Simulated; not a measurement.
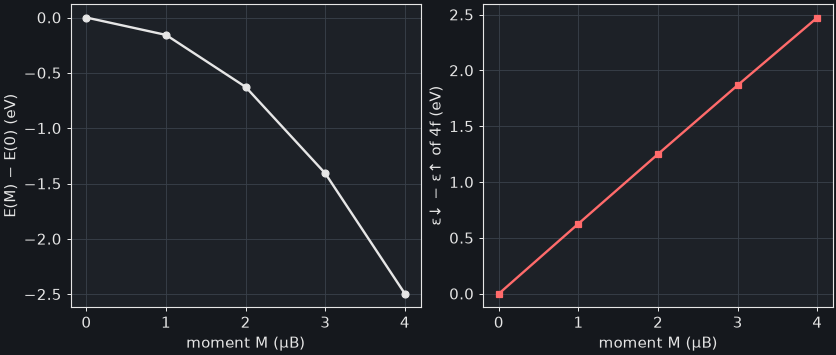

For Nd²⁺ in [Xe] 4f4, the spin moment of the 4f shell is fixed at a series of values. Method: scalar-relativistic Kohn-Sham, BLYP, spin-polarised, spherical densities, point nucleus; computed with the in-house radial solver. The plot shows the energy and the exchange splitting.

> Describe both curves.

The energy falls with the moment, to −2.50 eV at M = 4 μB, the largest moment run, in line with Hund's first rule (at fractional spins the functional's fractional-spin error adds to the fall). A fit E = −I M²/4 gives an exchange integral I of about 0.62 eV, and the exchange splitting grows nearly in proportion to M, to 2.47 eV (0.62 eV per μB).

Cost: 5 timed runs behind this took 0.34 to 0.35 s of wall time each (median 0.34 s), on one thread (processor not recorded).
